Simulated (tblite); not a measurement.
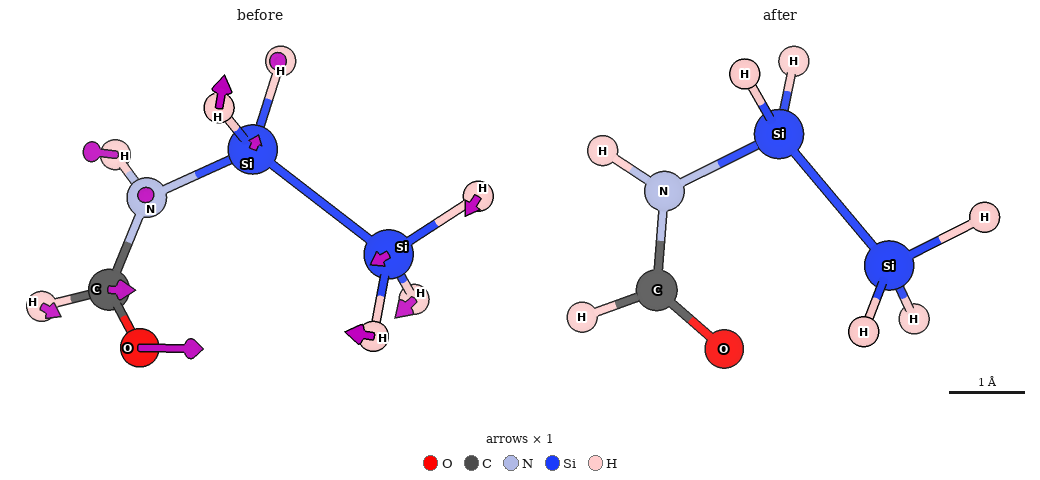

The structure of CH₇NOSi₂ before (left) and after (right) a relaxation, at one scale. The purple arrows give the displacements, at their true length.

Style: ball-and-stick. Shown at a tilt.

The calculation used GFN2-xTB geometry optimisation, gas phase (tblite 0.8.0). 

### Summarise the run.

The atom that moves furthest after the best rigid fit is the O atom (1.18 Å). Largest moves by element: O 1.18 Å, H 0.88 Å, C 0.41 Å, Si 0.30 Å, N 0.28 Å. Some distances before and after: O–Si 3.549 → 2.569 Å, H–Si 1.499 → 1.460 Å, C–N 1.367 → 1.332 Å, N–Si 1.747 → 1.782 Å. Among the angles between lasting bonds that change: N–Si–Si 117.1° → 105.0°, Si–Si–H 109.6° → 120.7°, Si–Si–H 112.5° → 120.8°. Among other motions, groups turn about N–Si by about 45°. Over 130 geometry steps the energy falls by 25.2 kJ/mol.

Run time: the GFN2-xTB geometry optimisation behind this (12 atoms in its input) took 0.69 s (wall time) on one thread of Arm Neoverse V1, with a peak memory of 0.18 GiB. The host was shared with other jobs.
